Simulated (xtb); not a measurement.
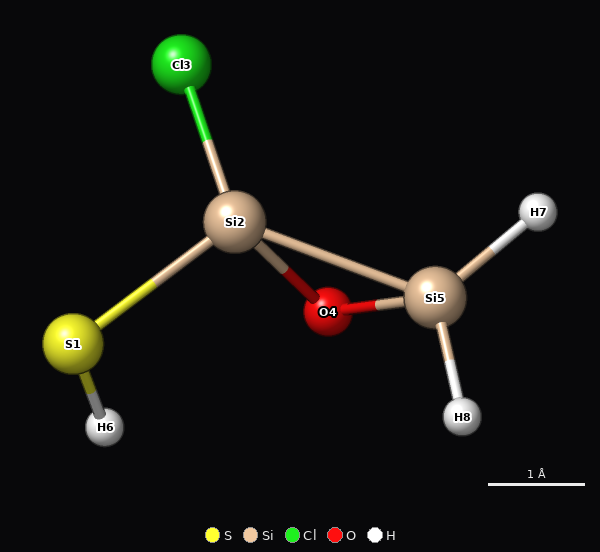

*The starting structure (ball-and-stick view, seen at a tilt; atoms are numbered from 1 in the order of the input).*

Bond lengths as drawn: Cl–Si 2.01 Å, H–S 1.32 Å, H–Si 1.45 Å, O–Si 1.65 to 1.77 Å, Si–Si 2.26 Å and S–Si 2.16 Å.

## Geometry relaxation, with input and output: Si2H3SClO (part 1 of 4)

System: Si2H3SClO.
Method: GFN2-xTB, GBSA solvent dmso (xtb 6.7.1 later snapshot).

The geometry was optimised with GFN2-xTB.

### The program's output
```
* xtb version 6.7.1
   ID    Z sym.   atoms
    1   16 S      1
    2   14 Si     2, 5
    3   17 Cl     3
    4    8 O      4
    5    1 H      6-8

           -------------------------------------------------
          |                Calculation Setup                |
           -------------------------------------------------

          program call               : xtb input.xyz --opt --gfn 2 --gbsa dmso -I xtb.inp
          coordinate file            : input.xyz
          omp threads                :                     1

           -------------------------------------------------
          |                 G F N 2 - x T B                 |
           -------------------------------------------------

      * Hamiltonian:
        H0-scaling (s, p, d)           1.850000    2.230000    2.230000
        zeta-weighting                 0.500000
      * Dispersion:
        s8                             2.700000
        a1                             0.520000
        a2                             5.000000
        s9                             5.000000
      * Repulsion:
        kExp                           1.500000    1.000000
        rExp                           1.000000
      * Coulomb:
        alpha                          2.000000
        third order                    shell-resolved
        anisotropic                    true
        a3                             3.000000
        a5                             4.000000
        cn-shift                       1.200000
        cn-exp                         4.000000
        max-rad                        5.000000

      * Solvation model:               GBSA
        Solvent                        dmso
        Parameter file                 internal GFN2-xTB/GBSA
        Dielectric constant                4.6680E+01
        Reference state                gsolv [1 M gas/solution]
        Free energy shift                  5.1617E-03 Eh       3.2390E+00 kcal/mol
        Temperature                        2.9815E+02 K
        Density                            1.1000E+00 kg/L
        Solvent mass                       7.8130E+01 g/mol
        Interaction kernel             Still
        Born radius scaling (c1)           1.6395E+00
        Born radii integrator          GBOBC
        Born offset                        2.2292E-03 a0       4.2127E-03 AA
        H-bond correction              true
        Ion screening                  false
        Surface tension                    1.0000E-05 Eh       1.5569E+01 dyn/cm
        Grid points                               230 per atom

          ...................................................
          :                      SETUP                      :
          :.................................................:
          :  # basis functions                  47          :
          :  # atomic orbitals                  43          :
          :  # shells                           17          :
          :  # electrons                        30          :
          :  max. iterations                   250          :
          :  Hamiltonian                  GFN2-xTB          :
          :  restarted?                      false          :
          :  GBSA solvation                   true          :
          :  PC potential                    false          :
          :  electronic temp.          300.0000000     K    :
          :  accuracy                    1.0000000          :
          :  -> integral cutoff          0.2500000E+02      :
          :  -> integral neglect         0.1000000E-07      :
          :  -> SCF convergence          0.1000000E-05 Eh   :
          :  -> wf. convergence          0.1000000E-03 e    :
          :  Broyden damping             0.4000000          :
          :  net charge                          0          :
          :  unpaired electrons                  0          :
          ...................................................

 iter      E             dE          RMSdq      gap      omega  full diag
   1    -16.8952481 -0.168952E+02  0.102E+01    2.74       0.0  T
   2    -17.0104831 -0.115235E+00  0.473E+00    2.23       1.0  T
   3    -17.0142844 -0.380129E-02  0.293E+00    2.45       1.0  T
   4    -17.0146919 -0.407451E-03  0.125E+00    2.42       1.0  T
   5    -17.0157388 -0.104688E-02  0.581E-01    2.47       1.0  T
   6    -17.0163535 -0.614765E-03  0.475E-01    2.52       1.0  T
   7    -17.0171572 -0.803651E-03  0.222E-01    2.47       1.0  T
   8    -17.0172731 -0.115902E-03  0.874E-02    2.47       1.0  T
   9    -17.0172754 -0.230463E-05  0.560E-02    2.47       1.0  T
  10    -17.0172793 -0.393933E-05  0.253E-02    2.47       1.4  T
  11    -17.0172798 -0.459863E-06  0.204E-02    2.47       1.7  T
  12    -17.0172809 -0.109196E-05  0.703E-03    2.47       5.0  T
  13    -17.0172809  0.104682E-07  0.634E-03    2.47       5.6  T
  14    -17.0172810 -0.959595E-07  0.403E-03    2.47       8.8  T
  15    -17.0172810 -0.390622E-07  0.143E-03    2.47      24.7  T
  16    -17.0172810 -0.232132E-08  0.905E-04    2.47      39.1  T
  17    -17.0172810 -0.237455E-08  0.250E-04    2.47     141.4  T

   *** convergence criteria satisfied after 17 iterations ***

         #    Occupation            Energy/Eh            Energy/eV
      -------------------------------------------------------------
         1        2.0000           -1.0694664             -29.1017
       ...           ...                  ...                  ...
         9        2.0000           -0.4813451             -13.0981
        10        2.0000           -0.4576492             -12.4533
        11        2.0000           -0.4541756             -12.3587
        12        2.0000           -0.4441009             -12.0846
        13        2.0000           -0.4350373             -11.8380
        14        2.0000           -0.3935425             -10.7088
        15        2.0000           -0.3674651              -9.9992 (HOMO)
        16                         -0.2766290              -7.5275 (LUMO)
        17                         -0.2058735              -5.6021
        18                         -0.2005710              -5.4578
        19                         -0.1971645              -5.3651
        20                         -0.1735758              -4.7232
       ...                                ...                  ...
        43                          1.0324787              28.0952
      -------------------------------------------------------------
                  HL-Gap            0.0908362 Eh            2.4718 eV
             Fermi-level           -0.3220471 Eh           -8.7633 eV

 SCC (total)                   0 d,  0 h,  0 min,  0.010 sec
 SCC setup                      ...        0 min,  0.000 sec (  1.942%)
 Dispersion                     ...        0 min,  0.000 sec (  0.326%)
 classical contributions        ...        0 min,  0.000 sec (  0.073%)
 integral evaluation            ...        0 min,  0.001 sec ( 12.122%)
 iterations                     ...        0 min,  0.007 sec ( 64.035%)
 molecular gradient             ...        0 min,  0.002 sec ( 20.657%)
 printout                       ...        0 min,  0.000 sec (  0.707%)

         :::::::::::::::::::::::::::::::::::::::::::::::::::::
         ::                     SUMMARY                     ::
         :::::::::::::::::::::::::::::::::::::::::::::::::::::
         :: total energy             -16.945333955482 Eh    ::
         :: w/o Gsasa/hb/shift       -16.939530872089 Eh    ::
         :: gradient norm              0.009748959194 Eh/a0 ::
         :: HOMO-LUMO gap              2.471778160317 eV    ::
         ::.................................................::
         :: SCC energy               -17.017273653371 Eh    ::
         :: -> isotropic ES            0.075720975035 Eh    ::
         :: -> anisotropic ES         -0.008613406753 Eh    ::
         :: -> anisotropic XC         -0.003272663612 Eh    ::
         :: -> dispersion             -0.007176877332 Eh    ::
         :: -> Gsolv                  -0.010279335572 Eh    ::
         ::    -> Gelec               -0.004476252178 Eh    ::
         ::    -> Gsasa               -0.009001557399 Eh    ::
         ::    -> Ghb                 -0.001963264140 Eh    ::
         ::    -> Gshift               0.005161738145 Eh    ::
         :: repulsion energy           0.071939697889 Eh    ::
         :: add. restraining           0.000000000000 Eh    ::
         :: total charge              -0.000000000000 e     ::
         :::::::::::::::::::::::::::::::::::::::::::::::::::::

      -----------------------------------------------------------
     |                   =====================                   |
     |                        A N C O P T                        |
     |                   =====================                   |
     |               Approximate Normal Coordinate               |
     |                Rational Function Optimizer                |
      -----------------------------------------------------------

          ...................................................
          :                      SETUP                      :
          :.................................................:
          :   optimization level            normal          :
          :   max. optcycles                   200          :
          :   ANC micro-cycles                  20          :
          :   degrees of freedom                18          :
          :.................................................:
          :   RF solver                   davidson          :
          :   write xtbopt.log                true          :
          :   linear?                        false          :
          :   energy convergence         0.5000000E-05 Eh   :
          :   grad. convergence          0.1000000E-02 Eh/α :
          :   maximum RF displ.          1.0000000          :
          :   Hlow (freq-cutoff)         0.1000000E-01      :
          :   Hmax (freq-cutoff)         5.0000000          :
          :   S6 in model hess.         20.0000000          :
          ...................................................

generating ANC from exact Hessian ...
Using Lindh-Hessian (1995)
 Shifting diagonal of input Hessian by    9.5627521261962799E-003
 Lowest  eigenvalues of input Hessian
    0.000000    0.000000    0.000000    0.000000    0.000000    0.000000
    0.010000    0.011113    0.011820    0.012913    0.014171    0.019223
    0.026576    0.029262    0.063669    0.079847    0.108341    0.225762
 Highest eigenvalues
    0.370743    0.416051    0.702160    0.858097    0.939195    1.486224

........................................................................
.............................. CYCLE    1 ..............................
........................................................................

 iter      E             dE          RMSdq      gap      omega  full diag
   1    -17.0172810 -0.170173E+02  0.142E-04    2.47       0.0  T
   2    -17.0172810 -0.383338E-11  0.106E-04    2.47     334.2  T
   3    -17.0172810  0.169358E-10  0.125E-04    2.47     282.9  T
     SCC iter.                  ...        0 min,  0.001 sec
     gradient                   ...        0 min,  0.002 sec
 * total energy  :   -16.9453340 Eh     change       -0.4377299E-10 Eh
   gradient norm :     0.0097492 Eh/α   predicted     0.0000000E+00 (-100.00%)
   displ. norm   :     0.1121642 α      lambda       -0.3822026E-03
   maximum displ.:     0.0665507 α      in ANC's #5, #8, #4, ...

........................................................................
.............................. CYCLE    2 ..............................
........................................................................

 iter      E             dE          RMSdq      gap      omega  full diag
   1    -17.0156453 -0.170156E+02  0.395E-01    2.45       0.0  T
   2    -17.0156229  0.224562E-04  0.192E-01    2.42       1.0  T
   3    -17.0155556  0.672607E-04  0.242E-01    2.45       1.0  T
   4    -17.0157433 -0.187715E-03  0.591E-02    2.44       1.0  T
   5    -17.0157423  0.994674E-06  0.423E-02    2.44       1.0  T
   6    -17.0157454 -0.306603E-05  0.186E-02    2.44       1.9  T
   7    -17.0157459 -0.479196E-06  0.948E-03    2.44       3.7  T
   8    -17.0157460 -0.117089E-06  0.344E-03    2.44      10.3  T
   9    -17.0157460 -0.264203E-07  0.234E-03    2.44      15.1  T
  10    -17.0157460 -0.137976E-07  0.176E-03    2.44      20.1  T
  11    -17.0157460 -0.672149E-08  0.125E-03    2.44      28.2  T
  12    -17.0157460 -0.379689E-08  0.341E-04    2.44     103.7  T
  13    -17.0157460 -0.168676E-09  0.144E-04    2.44     245.2  T
     SCC iter.                  ...        0 min,  0.005 sec
     gradient                   ...        0 min,  0.002 sec
 * total energy  :   -16.9454978 Eh     change       -0.1638016E-03 Eh
   gradient norm :     0.0042556 Eh/α   predicted    -0.1935034E-03 (  18.13%)
   displ. norm   :     0.0757498 α      lambda       -0.1780642E-03
   maximum displ.:     0.0449285 α      in ANC's #6, #2, #1, ...

........................................................................
.............................. CYCLE    3 ..............................
........................................................................

 iter      E             dE          RMSdq      gap      omega  full diag
   1    -17.0146015 -0.170146E+02  0.200E-01    2.42       0.0  T
   2    -17.0146054 -0.391786E-05  0.136E-01    2.42       1.0  T
   3    -17.0145780  0.274546E-04  0.958E-02    2.43       1.0  T
   4    -17.0146089 -0.308997E-04  0.376E-02    2.42       1.0  T
   5    -17.0146091 -0.259218E-06  0.346E-02    2.42       1.0  T
   6    -17.0146100 -0.901572E-06  0.231E-02    2.42       1.5  T
   7    -17.0146106 -0.513243E-06  0.138E-02    2.42       2.6  T
   8    -17.0146109 -0.329081E-06  0.548E-03    2.42       6.5  T
   9    -17.0146110 -0.710906E-07  0.278E-03    2.42      12.7  T
  10    -17.0146110 -0.164012E-07  0.164E-03    2.42      21.6  T
  11    -17.0146110 -0.504673E-08  0.993E-04    2.42      35.6  T
  12    -17.0146110 -0.221838E-08  0.498E-04    2.42      71.0  T
     SCC iter.                  ...        0 min,  0.004 sec
     gradient                   ...        0 min,  0.002 sec
 * total energy  :   -16.9455508 Eh     change       -0.5304530E-04 Eh
   gradient norm :     0.0032959 Eh/α   predicted    -0.8954264E-04 (  68.80%)
   displ. norm   :     0.0345108 α      lambda       -0.5094284E-04
   maximum displ.:     0.0170387 α      in ANC's #2, #6, #1, ...

........................................................................
.............................. CYCLE    4 ..............................
........................................................................
```

The xtb run behind this (8 atoms in its input) needed 0.12 s (wall time) on one thread of Arm Neoverse V1. Launch command: `xtb input.xyz --opt --gfn 2 --gbsa dmso -I xtb.inp > out.txt 2> xtb.err`. The host was shared with other jobs, which can slow a run.
